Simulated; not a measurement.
# TiO2: levels at named points

Aim: the gap, band edges and levels at named points of TiO2.

Program: an electronic-structure code. Level of theory: DFT PBEsol, scalar-relativistic, plane waves, PAW. These are calculated values, not measurements.

That is the level of the relaxation; later steps name their own.

### Step 1. The starting structure

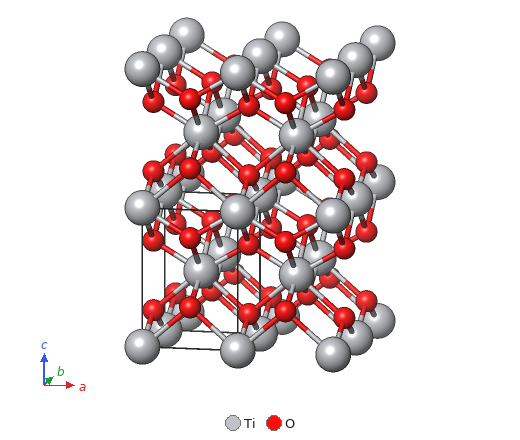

The starting structure, seen slightly off an axis (titanium light grey, oxygen red). 2×2×2 cells are drawn. Atoms on the faces are drawn again on the opposite ones.

Structure file:

```cif
data_structure
_symmetry_space_group_name_H-M 'P 1'
_symmetry_Int_Tables_number 1
_cell_length_a 3.4827
_cell_length_b 3.4827
_cell_length_c 5.0137
_cell_angle_alpha 90.000
_cell_angle_beta 90.000
_cell_angle_gamma 90.000
_cell_volume 60.81
loop_
_atom_site_label
_atom_site_type_symbol
_atom_site_fract_x
_atom_site_fract_y
_atom_site_fract_z
_atom_site_occupancy
Ti1 Ti 0.00000 0.00000 0.00000 1
Ti2 Ti 0.50000 0.50000 0.50000 1
O1 O 0.00000 0.50000 0.20300 1
O2 O 0.00000 0.50000 0.70300 1
O3 O 0.50000 0.00000 0.29700 1
O4 O 0.50000 0.00000 0.79700 1
```

### Step 2. Probe: one point at the start

Contents of input.yaml:

```yaml
crystal:
  lattice:
    - [3.4826828, 0.0, 0.0]
    - [0.0, 3.4826828, 0.0]
    - [0.0, 0.0, 5.01372288]
  atoms:
    - { symbol: Ti, position: [0.0, 0.0, 0.0] }
    - { symbol: Ti, position: [0.5, 0.5, 0.5] }
    - { symbol: O, position: [0.0, 0.5, 0.203] }
    - { symbol: O, position: [0.0, 0.5, 0.703] }
    - { symbol: O, position: [0.5, 0.0, 0.297] }
    - { symbol: O, position: [0.5, 0.0, 0.797] }
basis:
  ecutwfc: 420
kpoints:
  mp_grid: { grid: [6, 6, 4] }
hamiltonian:
  xc: pbesol
scf:
  occupations: { method: gaussian, width: 0.1 }
output:
  forces: true
  stress: true
  eigenvalues: true
```

Command:

```console
dft run input.yaml --threads 2 --pin off --max-ram 5120MiB --backend cpu --events-out ev --progress --plain --runs-dir out
```

The program printed, shortened:

```text
Warning: RAYON_NUM_THREADS=2 ignored (pool sized by the plan → 2); use --threads N
[...]
Pseudopotentials: kind: paw
Pseudopotential: Ti, paw, valence charge 12, recommended cutoff 420 eV (normal), Ti.paw
Pseudopotential: O, paw, valence charge 6, recommended cutoff 420 eV (normal), O.paw
Functional definition: PBEsol
[...]
Crystal: 6 atoms, lattice volume = 60.812 Å³
Basis set: ecut = 420 eV, 1197 PW (Γ), exchange–correlation on 48×48×72 points (8 copies of the dense FFT grid, shifted against one another)
Bands: 30, of which v1, the nominal top of the filled ones, is band 24 counted from 1 (23 counted from 0)
Symmetry: 16 space group operations
Space group: P42/nmc (ITA 137), of the structure as read, at distance tolerance 3.9e-5 Å
[...]
SCF converged after 8 iterations
Free energy (F): -7198.346182 eV
[...]
E sigma→0 (E₀):  -7198.346182 eV
Fermi energy:    10.619045 eV
[...]
--- Forces (eV/Å), atoms counted from 1 ---
  atom   1  Ti     0.00000000     0.00000000    -0.00000000
  atom   2  Ti    -0.00000000     0.00000000     0.00000000
  atom   3  O      0.00000000     0.00000000    -0.93311402
  atom   4  O     -0.00000000     0.00000000    -0.93311402
  atom   5  O     -0.00000000     0.00000000     0.93311402
  atom   6  O      0.00000000     0.00000000     0.93311402
[...]
--- Stress (GPa, compression-positive) ---
      -22.563824       0.000000      -0.000000
        0.000000     -22.563824       0.000000
       -0.000000       0.000000     -17.400728
  P = ⅓ Tr σ = -20.8428 GPa (-208.428 kbar)
--- Band table (eV; the first three rows and the last of 30) ---
[...]
```

It took 1.9 s on 2 threads of Arm Neoverse V1, shared host; peak memory 0.34 GiB.

Read-out: pressure -20.8 GPa, largest force 0.93 eV/Å, gap on this mesh 1.83 eV. With stress or forces this large, a rough relaxation on a coarse mesh goes ahead of the careful one.

### Step 3. Rough relaxation on the coarse mesh

Edit input.yaml of step 2 so:

```diff
@@ -24 +24,6 @@
   eigenvalues: true
+relax:
+  adjacent_minimum: "off"
+  f_tol: 0.05
+  max_steps: 80
+  cell: { stress_tol: 0.5 }
```

Command:

```console
dft run input.yaml --threads 2 --pin off --max-ram 5120MiB --backend cpu --events-out ev --progress --plain --runs-dir out
```

The program printed:

```text
Warning: RAYON_NUM_THREADS=2 ignored (pool sized by the plan → 2); use --threads N
Engine: dft, aarch64-unknown-linux-gnu
Pseudopotentials: kind: paw
Pseudopotential: Ti, paw, valence charge 12, recommended cutoff 420 eV (normal), Ti.paw
Pseudopotential: O, paw, valence charge 6, recommended cutoff 420 eV (normal), O.paw
Functional definition: PBEsol
  exchange = pbesol_x
  correlation = pbesol_c
Crystal: 6 atoms, lattice volume = 60.812 Å³
Basis set: ecut = 420 eV, 1197 PW (Γ), exchange–correlation on 48×48×72 points (8 copies of the dense FFT grid, shifted against one another)
Bands: 30, of which v1, the nominal top of the filled ones, is band 24 counted from 1 (23 counted from 0)
Symmetry: 16 space group operations
Space group: P42/nmc (ITA 137), of the structure as read, at distance tolerance 3.9e-5 Å
k-points: 30 of 144
Non-local potential: Ti, projectors of the file, l = 0: 3, l = 1: 2, l = 2: 3, l = 3: 1
Non-local potential: O, projectors of the file, l = 0: 2, l = 1: 2, l = 2: 1
PAW form: soft (Blöchl's): semilocal exchange-correlation on the pseudo side does not see the compensation charge
PAW frozen core: Ti, regenerated for the run's functional, and the local potential with it (the file was generated under x = pbe(κ = 0.804, μ = 0.2195149727645171), c = pbe(β = 0.06672455060314922))
PAW frozen core: O, regenerated for the run's functional, and the local potential with it (the file was generated under x = pbe(κ = 0.804, μ = 0.2195149727645171), c = pbe(β = 0.06672455060314922))
PAW one-centre angular grid: Ti, 590 points (default); XC on 64 Gauss nodes
PAW one-centre angular grid: O, 110 points (default); XC on 64 Gauss nodes
Initial density: superposition of atomic densities (neutral atoms: chi_scale 0, normalization atom), corrected by the library's trained network
Initial wavefunctions: pseudopotential atomic-orbital guess
Functional: x = pbesol(κ = 0.804, μ = 0.12345679012345678), c = pbesol(β = 0.046)
SCF iter   1: F=—  HF=-7198.395396 eV  |F-HF|=—  |Δ(HF+E_count)|=         —  Δρ=2.22e-2  dr2=2.71e-1  ethr=1.77e-3  ⟨swp⟩=4.5  Hψ=3530  notcnv=0
preconditioner: auto → Resta (q_TF=auto, 2.623 Å⁻¹)  ε∞=10.1  [insulator: Δε(μ)=1.641 eV  Ē_g=8.943 eV  σ=0.100 eV  W_gap=1.00  n_scr=20 (ndim 8)  ℏωp=26.9 eV  f_vac=0.024  D(μ)=0.00/eV (n_scr^D=0)  ε∞_Penn≈10.1]
SCF iter   2: F=—  HF=-7198.364747 eV  |F-HF|=—  |Δ(HF+E_count)|=   3.06e-2  Δρ=1.41e-2  dr2=1.15e-1  ethr=5.64e-4  ⟨swp⟩=2.1  Hψ=1584  notcnv=0  defer=56
SCF iter   3: F=—  HF=-7198.347084 eV  |F-HF|=—  |Δ(HF+E_count)|=   1.77e-2  Δρ=3.32e-3  dr2=4.70e-3  ethr=2.39e-4  ⟨swp⟩=2.0  Hψ=1299  notcnv=0  defer=56
SCF iter   4: F=—  HF=-7198.346313 eV  |F-HF|=—  |Δ(HF+E_count)|=   7.71e-4  Δρ=7.87e-4  dr2=3.00e-4  ethr=9.79e-6  ⟨swp⟩=2.0  Hψ=1581  notcnv=0  defer=56
SCF iter   5: F=—  HF=-7198.346373 eV  |F-HF|=—  |Δ(HF+E_count)|=   5.95e-5  Δρ=2.67e-4  dr2=5.24e-5  ethr=6.24e-7  ⟨swp⟩=2.1  Hψ=1176  notcnv=0  defer=56
SCF iter   6: F=—  HF=-7198.346180 eV  |F-HF|=—  |Δ(HF+E_count)|=   1.93e-4  Δρ=8.56e-5  dr2=4.69e-6  ethr=1.09e-7  ⟨swp⟩=2.3  Hψ=1348  notcnv=0  defer=56
SCF iter   7: F=—  HF=-7198.346181 eV  |F-HF|=—  |Δ(HF+E_count)|=   1.34e-6  Δρ=1.77e-5  dr2=1.80e-7  ethr=9.77e-9  ⟨swp⟩=2.0  Hψ=1169  notcnv=0  defer=56
SCF iter   8: F=-7198.346182 eV  HF=-7198.346182 eV  |F-HF|=2.47e-10  |Δ(HF+E_count)|=   1.82e-7  Δρ=3.27e-6  dr2=8.06e-9  ethr=2.08e-10  ⟨swp⟩=8.0  Hψ=3475  notcnv=0
SCF 1 converged in 8 iterations: F = -7198.346182 eV  dr2 = 8.06e-9
relax step   1: F+E_penalty+E_count = -7198.34618168 eV  Δ(F+E_penalty+E_count) = +0.000e0 eV  max|allowed force component| = 9.331e-1 eV/Å  Δτ_max = 0.0000 Å  P = -20.843 GPa  Ω = 60.812 Å³  (8 SCF iters, dr2 threshold 1.00e-7 eV, accepted)
Crystal: 6 atoms, lattice volume = 56.855 Å³
Basis set: ecut = 420 eV, 1101 PW (Γ), exchange–correlation on 48×48×72 points (8 copies of the dense FFT grid, shifted against one another)
Initial density: handed on by an earlier stage of this run
Initial wavefunctions: those handed on with the density
iter 1 solved again at ethr=1.70e-4 eV; its pass at ethr=3.10e-3 eV (dr2=8.15e-2 eV) is discarded
SCF iter   1: F=—  HF=-7198.812712 eV  |F-HF|=—  |Δ(HF+E_count)|=         —  Δρ=1.33e-2  dr2=8.16e-2  ethr=1.70e-4  ⟨swp⟩=1.0  Hψ=5446  notcnv=0
preconditioner: auto → Resta (q_TF=auto, 2.652 Å⁻¹)  ε∞=9.3  [insulator: Δε(μ)=2.122 eV  Ē_g=9.660 eV  σ=0.100 eV  W_gap=1.00  n_scr=20 (ndim 8)  ℏωp=27.9 eV  f_vac=0.010  D(μ)=0.00/eV (n_scr^D=0)  ε∞_Penn≈9.3]
SCF iter   2: F=—  HF=-7198.796925 eV  |F-HF|=—  |Δ(HF+E_count)|=   1.58e-2  Δρ=3.89e-3  dr2=7.59e-3  ethr=1.70e-4  ⟨swp⟩=2.1  Hψ=1220  notcnv=0
SCF iter   3: F=—  HF=-7198.796076 eV  |F-HF|=—  |Δ(HF+E_count)|=   8.49e-4  Δρ=1.55e-3  dr2=1.22e-3  ethr=1.58e-5  ⟨swp⟩=2.1  Hψ=1247  notcnv=0
SCF iter   4: F=—  HF=-7198.796182 eV  |F-HF|=—  |Δ(HF+E_count)|=   1.06e-4  Δρ=2.39e-4  dr2=3.55e-5  ethr=2.54e-6  ⟨swp⟩=2.2  Hψ=1378  notcnv=0
SCF iter   5: F=—  HF=-7198.796002 eV  |F-HF|=—  |Δ(HF+E_count)|=   1.80e-4  Δρ=7.02e-5  dr2=2.78e-6  ethr=7.40e-8  ⟨swp⟩=2.2  Hψ=1284  notcnv=0
SCF iter   6: F=-7198.796005 eV  HF=-7198.796005 eV  |F-HF|=3.34e-8  |Δ(HF+E_count)|=   2.73e-6  Δρ=1.93e-5  dr2=2.16e-7  ethr=1.25e-9  ⟨swp⟩=5.4  Hψ=3625  notcnv=0
SCF 2 converged in 6 iterations: F = -7198.796005 eV  dr2 = 2.16e-7
relax step   2: F+E_penalty+E_count = -7198.79600487 eV  Δ(F+E_penalty+E_count) = -4.498e-1 eV  max|allowed force component| = 7.370e-1 eV/Å  Δτ_max = 0.0239 Å  P = -5.606 GPa  Ω = 56.855 Å³  energy of the carried Pulay correction = +2.207e-2 eV  (6 SCF iters, dr2 threshold 6.00e-7 eV, accepted)
Crystal: 6 atoms, lattice volume = 55.359 Å³
Basis set: ecut = 420 eV, 1073 PW (Γ), exchange–correlation on 48×48×72 points (8 copies of the dense FFT grid, shifted against one another)
iter 1 solved again at ethr=5.98e-5 eV; its pass at ethr=3.10e-3 eV (dr2=2.87e-2 eV) is discarded
SCF iter   1: F=—  HF=-7198.954365 eV  |F-HF|=—  |Δ(HF+E_count)|=         —  Δρ=9.13e-3  dr2=3.01e-2  ethr=5.98e-5  ⟨swp⟩=1.1  Hψ=4876  notcnv=0
preconditioner: auto → Resta (q_TF=auto, 2.664 Å⁻¹)  ε∞=4.7  [insulator: Δε(μ)=2.216 eV  Ē_g=17.109 eV  σ=0.100 eV  W_gap=1.00  n_scr=20 (ndim 8)  ℏωp=33.1 eV  f_vac=0.010  D(μ)=0.00/eV (n_scr^D=0)  ε∞_Penn≈4.7]
SCF iter   2: F=—  HF=-7198.948651 eV  |F-HF|=—  |Δ(HF+E_count)|=   5.71e-3  Δρ=4.58e-3  dr2=7.97e-3  ethr=5.98e-5  ⟨swp⟩=2.2  Hψ=1388  notcnv=0
SCF iter   3: F=—  HF=-7198.947304 eV  |F-HF|=—  |Δ(HF+E_count)|=   1.35e-3  Δρ=1.01e-3  dr2=3.99e-4  ethr=1.66e-5  ⟨swp⟩=2.2  Hψ=1435  notcnv=0
SCF iter   4: F=—  HF=-7198.947135 eV  |F-HF|=—  |Δ(HF+E_count)|=   1.69e-4  Δρ=1.50e-4  dr2=5.98e-6  ethr=8.31e-7  ⟨swp⟩=2.4  Hψ=1352  notcnv=0
iter 5 did not close the SCF: its close was put off for the readings that it lacked (scf_convergence_deferred on its scf_iter line)
SCF iter   5: F=-7198.947141 eV  HF=-7198.947141 eV  |F-HF|=1.76e-7  |Δ(HF+E_count)|=   6.08e-6  Δρ=3.07e-5  dr2=3.27e-7  ethr=1.25e-8  ⟨swp⟩=2.7  Hψ=1605  notcnv=0
SCF iter   6: F=-7198.947141 eV  HF=-7198.947141 eV  |F-HF|=4.33e-9  |Δ(HF+E_count)|=   2.61e-7  Δρ=6.80e-6  dr2=2.25e-8  ethr=6.81e-10  ⟨swp⟩=2.3  Hψ=3218  notcnv=0
the search or the solves at the SCF's close seem to have found levels that the self-consistency loop had missed (the run counts 1). By its estimate they hold under 1e-12 electrons; where the run keeps them, the occupations were computed again with them
SCF 3 converged in 6 iterations: F = -7198.947141 eV  dr2 = 2.25e-8
relax step   3: F+E_penalty+E_count = -7198.94714126 eV  Δ(F+E_penalty+E_count) = -1.511e-1 eV  max|allowed force component| = 3.608e-1 eV/Å  Δτ_max = 0.0586 Å  P = +4.492 GPa  Ω = 55.359 Å³  energy of the carried Pulay correction = +3.081e-2 eV  (6 SCF iters, dr2 threshold 6.00e-7 eV, accepted)
[... 11 lines left out ...]
relax step   4: F+E_penalty+E_count = -7199.01505706 eV  Δ(F+E_penalty+E_count) = -6.792e-2 eV  max|allowed force component| = 5.793e-2 eV/Å  Δτ_max = 0.0566 Å  P = +5.723 GPa  Ω = 55.965 Å³  energy of the carried Pulay correction = +2.724e-2 eV  (6 SCF iters, dr2 threshold 6.00e-7 eV, accepted)
[... 12 lines left out ...]
relax step   5: F+E_penalty+E_count = -7199.03903085 eV  Δ(F+E_penalty+E_count) = -2.397e-2 eV  max|allowed force component| = 3.746e-2 eV/Å  Δτ_max = 0.0353 Å  P = +0.265 GPa  Ω = 57.683 Å³  energy of the carried Pulay correction = +1.733e-2 eV  (6 SCF iters, dr2 threshold 6.00e-7 eV, accepted)
[... 12 lines left out ...]
relax step   6: F+E_penalty+E_count = -7199.04396138 eV  Δ(F+E_penalty+E_count) = -4.931e-3 eV  max|allowed force component| = 1.376e-2 eV/Å  Δτ_max = 0.0055 Å  P = -0.101 GPa  Ω = 58.028 Å³  energy of the carried Pulay correction = +1.538e-2 eV  (6 SCF iters, dr2 threshold 6.00e-7 eV, accepted)
[... 12 lines left out ...]
relax step   7: F+E_penalty+E_count = -7199.03598395 eV  Δ(F+E_penalty+E_count) = +7.977e-3 eV  max|allowed force component| = 1.465e-2 eV/Å  Δτ_max = 0.0000 Å  P = -0.402 GPa  Ω = 58.028 Å³  stress off target by 5.51e-1 GPa  SCF on the basis re-selected at this cell (its energy is not comparable with the rows above)  (6 SCF iters)
[... 13 lines left out ...]
relax step   8: F+E_penalty+E_count = -7199.03637549 eV  Δ(F+E_penalty+E_count) = -3.915e-4 eV  max|allowed force component| = 1.929e-3 eV/Å  Δτ_max = 0.0021 Å  P = +0.025 GPa  Ω = 57.991 Å³  energy of the carried Pulay correction = +1.915e-4 eV  (6 SCF iters, dr2 threshold 6.00e-7 eV, accepted)
iter 1 solved again at ethr=8.39e-9 eV; its pass at ethr=3.10e-3 eV (dr2=4.03e-6 eV) is discarded
SCF iter   1: F=—  HF=-7199.036597 eV  |F-HF|=—  |Δ(HF+E_count)|=         —  Δρ=1.04e-5  dr2=7.59e-9  ethr=8.39e-9  ⟨swp⟩=3.3  Hψ=5947  notcnv=0
preconditioner: auto → Resta (q_TF=auto, 2.644 Å⁻¹)  ε∞=8.8  [insulator: Δε(μ)=2.453 eV  Ē_g=9.858 eV  σ=0.100 eV  W_gap=1.00  n_scr=20 (ndim 8)  ℏωp=27.6 eV  f_vac=0.009  D(μ)=0.00/eV (n_scr^D=0)  ε∞_Penn≈8.8]
SCF iter   2: F=—  HF=-7199.036314 eV  |F-HF|=—  |Δ(HF+E_count)|=   2.83e-4  Δρ=5.72e-6  dr2=3.02e-9  ethr=1.25e-11  ⟨swp⟩=3.6  Hψ=3565  notcnv=0
iter 3 did not close the SCF: its close was put off for the readings that it lacked (scf_convergence_deferred on its scf_iter line)
SCF iter   3: F=-7199.036314 eV  HF=-7199.036314 eV  |F-HF|=8.57e-10  |Δ(HF+E_count)|=   5.95e-9  Δρ=1.84e-6  dr2=2.59e-10  ethr=6.30e-12  ⟨swp⟩=2.1  Hψ=1278  notcnv=0
iter 4 did not close the SCF: its close was put off for the readings that it lacked (scf_convergence_deferred on its scf_iter line)
SCF iter   4: F=-7199.036314 eV  HF=-7199.036314 eV  |F-HF|=2.55e-11  |Δ(HF+E_count)|=  8.99e-10  Δρ=3.54e-7  dr2=4.55e-11  ethr=1.00e-12  ⟨swp⟩=2.2  Hψ=1256  notcnv=0
iter 5 did not close the SCF: its close was put off for the readings that it lacked (scf_convergence_deferred on its scf_iter line)
SCF iter   5: F=-7199.036314 eV  HF=-7199.036314 eV  |F-HF|=9.09e-13  |Δ(HF+E_count)|=  9.09e-13  Δρ=1.01e-7  dr2=3.19e-12  ethr=1.00e-12  ⟨swp⟩=1.0  Hψ=900  notcnv=0
iter 6 did not close the SCF: its close was put off for the readings that it lacked (scf_convergence_deferred on its scf_iter line)
SCF iter   6: F=-7199.036314 eV  HF=-7199.036314 eV  |F-HF|=1.82e-12  |Δ(HF+E_count)|=  2.73e-12  Δρ=1.26e-8  dr2=9.88e-14  ethr=1.00e-12  ⟨swp⟩=1.0  Hψ=900  notcnv=0
SCF iter   7: F=-7199.036314 eV  HF=-7199.036314 eV  |F-HF|=1.82e-12  |Δ(HF+E_count)|=    0.00e0  Δρ=3.02e-9  dr2=3.12e-15  ethr=1.00e-12  ⟨swp⟩=1.0  Hψ=1920  notcnv=0
SCF 9 converged in 7 iterations: F = -7199.036314 eV  dr2 = 3.12e-15
relax step   9: F+E_penalty+E_count = -7199.03631388 eV  Δ(F+E_penalty+E_count) = +6.161e-5 eV  max|allowed force component| = 1.892e-3 eV/Å  Δτ_max = 0.0000 Å  P = +0.022 GPa  Ω = 57.991 Å³  stress off target by 4.02e-2 GPa  SCF on the basis re-selected at this cell (its energy is not comparable with the rows above)  (7 SCF iters)
basis re-selected at this cell: Δ(F+E_penalty+E_count) = +6.161e-5 eV, ΔP = -0.004 GPa vs the last step (what re-selecting the basis moved, of the pressure what is left beyond the Pulay correction that the steps carried, after the strain that the cell walked since its last selection, with what the two solves' SCF thresholds leave and, on support functions, any second-order correction that the steps lacked; it is no measure of the basis error at this ecutwfc). This SCF's stress stands 4.02e-2 GPa from its target on what of the cell is left free (relax.cell.stress_tol is 5.00e-1 GPa) and its largest allowed force component is 1.89e-3 eV/Å (relax.f_tol is 5.00e-2 eV/Å): within both
SCF converged after 7 iterations
Free energy (F): -7199.036314 eV
Harris-Foulkes:  -7199.036314 eV  (|F-HF|=1.82e-12)
Internal energy: -7199.036314 eV  (E = F + TS)
E sigma→0 (E₀):  -7199.036314 eV
Fermi energy:    11.333906 eV
--- Per-component energies (eV) ---
  E_band       = -326.773208
  E_kinetic    = 1246.667076
  E_local      = -2758.031719  (includes V_loc(G=0)·N_el)
  E_nonlocal   = 202.033672
  E_hartree    = 1039.862700
  E_xc         = -487.807706
  E_vxc        = -621.026734  (∫ρ·V_xc dr)
  E_paw        = -2649.508043  (= ΣΔE_a)
  E_vpaw       = -476.150759  (= ΣTr[D̂ρ^β])
  E_aug_tail   = 0.009857  (compensation charges beyond the density's cutoff)
  E_ewald      = -3792.682071
  E_core_change = 0.419920  (= ΣΔE_core)
  E_smearing   = -0.000000  (= −TS)
  E_closure    = 0.000000  (closes the sum)
  Σ components = -7199.036314   (vs F -7199.036314, Δ=0.00e0)
--- Forces (eV/Å), atoms counted from 1 ---
  atom   1  Ti    -0.00000000    -0.00000000    -0.00000000
  atom   2  Ti     0.00000000     0.00000000    -0.00000000
  atom   3  O     -0.00000000    -0.00000000     0.00189192
  atom   4  O      0.00000000     0.00000000     0.00189192
  atom   5  O      0.00000000     0.00000000    -0.00189192
  atom   6  O     -0.00000000    -0.00000000    -0.00189192
  max |Σ_I F_I| component: 1.94e-16 eV/Å
--- Stress (GPa, compression-positive) ---
        0.012155       0.000000      -0.000000
        0.000000       0.012155      -0.000000
       -0.000000      -0.000000       0.040216
  P = ⅓ Tr σ = 0.0215 GPa (0.215 kbar)
--- Band table (eV; the first three rows and the last of 30) ---
  k-point 0: bands = ["-46.0512", "-46.0305", "-22.5757", "-22.3772", "-22.3639", "-22.3639", "-22.3138", "-22.3138", "-8.1506", "-6.5770", "-6.2772", "-5.6338", "5.0300", "5.3296", "5.5325", "5.5325", "7.1884", "7.1884", "7.9867", "7.9867", "8.1738", "9.7358", "10.0641", "10.0641", "12.5590", "13.0427", "13.4563", "14.7758", "15.2435", "15.6802"]
  k-point 1: bands = ["-46.0482", "-46.0336", "-22.5476", "-22.4073", "-22.3566", "-22.3566", "-22.3211", "-22.3211", "-7.9583", "-6.8665", "-6.1771", "-5.7068", "5.3387", "5.6104", "5.6104", "5.9805", "6.8133", "6.8133", "7.5837", "8.3345", "8.3345", "8.9828", "10.0850", "10.0850", "12.6266", "12.9684", "13.6205", "14.4033", "15.6348", "15.6348"]
  k-point 2: bands = ["-46.0409", "-46.0409", "-22.4784", "-22.4784", "-22.3410", "-22.3410", "-22.3367", "-22.3367", "-7.4550", "-7.4550", "-5.9338", "-5.9338", "5.7210", "5.7210", "6.3528", "6.3528", "6.5148", "6.5148", "7.4176", "7.4176", "8.5752", "8.5752", "10.1059", "10.1059", "12.7942", "12.7942", "13.9951", "13.9951", "15.5871", "15.5871"]
  k-point 29: bands = ["-46.0202", "-46.0202", "-22.5321", "-22.5321", "-22.5321", "-22.5321", "-22.4204", "-22.4204", "-6.1663", "-6.1663", "-6.1663", "-6.1663", "4.9724", "4.9724", "5.8152", "5.8152", "7.7258", "7.7258", "7.9193", "7.9193", "7.9193", "7.9193", "9.7584", "9.7584", "13.2954", "13.2954", "13.9795", "13.9795", "13.9795", "13.9795"]
--- Relaxed structure (7 steps of the walk, 7 accepted, 2 SCFs on fresh bases) ---
  F+E_penalty+E_count = -7199.03631388 eV   max|allowed force component| = 1.892e-3 eV/Å   (the final SCF, on the basis selected at the relaxed cell)
  cell:  # Å, volume = 57.9907 Å³
    - [3.361291489629788, -3.517917425702924e-34, 2.2599938189377727e-33]
    - [3.304710308993656e-34, 3.361291489629788, -7.88866331824292e-34]
    - [2.7624267690714844e-33, -1.1356639132134359e-33, 5.132705156751639]
  atoms:
    - { symbol: Ti, position: [-9.17925701034497e-34, 2.1889655573952378e-35, -2.3066339025859283e-19] }
    - { symbol: Ti, position: [0.49999999999999994, 0.49999999999999994, 0.49999999999999994] }
    - { symbol: O, position: [2.0017517876639005e-34, 0.49999999999999994, 0.166706082077982] }
    - { symbol: O, position: [1.0020276976993578e-33, 0.49999999999999994, 0.6667060820779818] }
    - { symbol: O, position: [0.49999999999999994, 1.1520871354711783e-35, 0.33329391792201785] }
    - { symbol: O, position: [0.49999999999999994, -2.995426552225065e-35, 0.833293917922018] }
```

It took 17 s on 2 threads of Arm Neoverse V1, shared host; peak memory 0.36 GiB.

The steps of the relaxation:

```
step  E - E(step 1) (eV/cell)  largest force component (eV/Å)  pressure (GPa)  volume (Å³)
   1                   0.0000                          0.9331          -20.84        60.81
   2                  -0.4498                          0.7370           -5.61        56.85
   3                  -0.6010                          0.3608            4.49        55.36
   4                  -0.6689                          0.0579            5.72        55.97
   5                  -0.6928                          0.0375            0.26        57.68
   6                  -0.6978                          0.0138           -0.10        58.03
   7                  -0.6898                          0.0147           -0.40        58.03
   8                  -0.6902                          0.0019            0.03        57.99
   9                  -0.6901                          0.0019            0.02        57.99
```

Step 1 is the start. Steps 7, 9 each repeat the geometry before them on a plane-wave basis chosen anew, so the energy can jump there without any move.

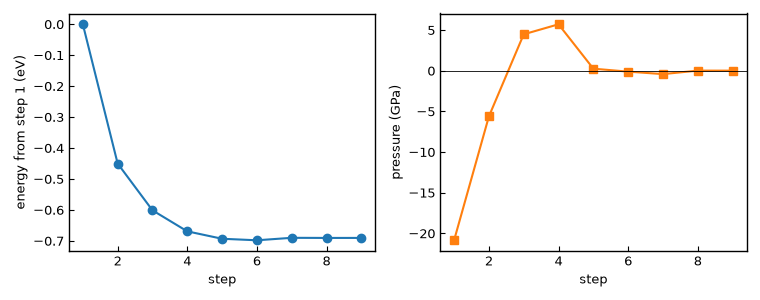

Energy and pressure along the relaxation.

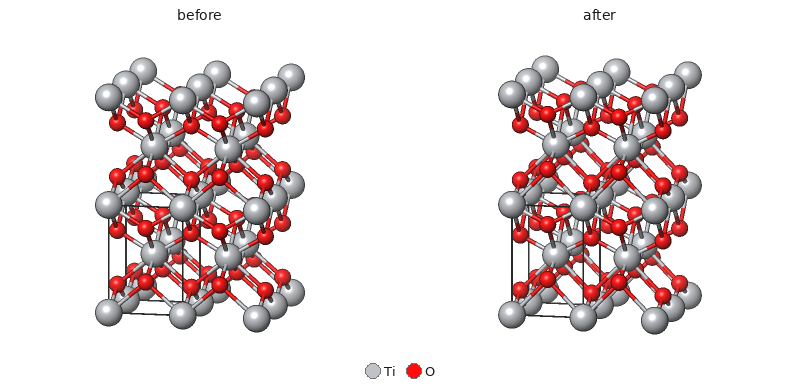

Before and after, at one scale.

|  | before | after | change |
| --- | --- | --- | --- |
| a (Å) | 3.483 | 3.361 | -3.5 % |
| b (Å) | 3.483 | 3.361 | -3.5 % |
| c (Å) | 5.014 | 5.133 | +2.4 % |
| volume (Å³/atom) | 10.14 | 9.67 | -4.6 % |
| shortest distance (Å) | 2.017 | 1.886 | -6.5 % |
| space group (0.01 Å) | P4_2/nmc | P4_2/nmc | same |

Forces and stress were held to the start's 16 operations: a distortion of lower symmetry was not tested.

[end of part 1 of 3]
